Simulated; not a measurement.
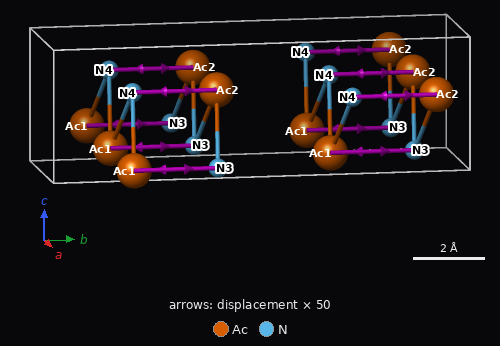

A relaxation of a crystal of AcN (built on the CrB type) (coarse preliminary run). The starting structure is drawn; purple arrows show the displacements (the part carried along by the change of the cell is left out), magnified 50 times.

A ball-and-stick model of the conventional cell (2 times the calculation's cell), repeated 2 × 1 × 1 with one cell outlined, seen slightly off an axis. Lengths and directions refer to the drawn axes.

Case: volume 21.480 Å^3/atom.

Method: DFT PBEsol, scalar-relativistic, plane waves, PAW.

Input
```yaml
crystal:
  lattice:
    - [1.8584243159, -6.0165813455, 0.0]
    - [1.8584243159, 6.0165813455, 0.0]
    - [0.0, 0.0, 3.8421007627]
  atoms:
    - { symbol: Ac, position: [0.8631843526, 0.1368156474, 0.25] }
    - { symbol: Ac, position: [0.1368156474, 0.8631843526, 0.75] }
    - { symbol: "N", position: [0.6615970694, 0.3384029306, 0.25] }
    - { symbol: "N", position: [0.3384029306, 0.6615970694, 0.75] }
basis:
  ecutwfc: 600
  ecutrho_ratio: 5
kpoints:
  mp_grid: { grid: [6, 6, 6] }
hamiltonian:
  xc: pbesol
scf:
  occupations: { method: gaussian, width: 0.05 }
output:
  forces: true
  stress: true
  eigenvalues: true
relax:
  f_tol: 0.04
  max_steps: 40
  cell: { stress_tol: 0.4, fix: [volume] }
```

Launched with:
```bash
dft run input.yaml --threads 4 --pin off --max-ram 4096MiB --backend cpu --events-out ev --progress --plain --runs-dir out
```

Describe the change and its energy.

The energy falls by 20.3 meV per cell of the calculation in 4 accepted moves (6 points after the start). The largest force component goes from 0.43 to 0.016 eV/Å. Pressure: −2.17 GPa at the start and 0.12 GPa at the end. The line search rejected the trial step at point 1 of the run. At 1 point the geometry stayed and the basis and grid were re-selected for the new cell (energy shift of less than 0.05 meV per cell of the calculation at most each time). The largest moves relative to the cell, 0.036 Å, are those of N3 and N4. N3 goes along −b. By element the largest moves are N 0.036 Å, Ac 0.035 Å. The drawn cell changes at constant volume: a 3.717 → 3.699 Å (−0.5 %), b 12.033 → 12.253 Å (+1.8 %), c 3.842 → 3.792 Å (−1.3 %). Some distances before and after: Ac1–N3 2.426 → 2.400 Å, Ac1–N4 2.689 → 2.666 Å. The space group stays Cmcm (No. 63).

Cost: the PBEsol fixed-volume relaxation behind this (4 atoms in its input) took 25 s of wall time on 4 threads of Arm Neoverse V2, with a peak memory of 0.74 GiB. The host was shared with other jobs. The program was a development build.
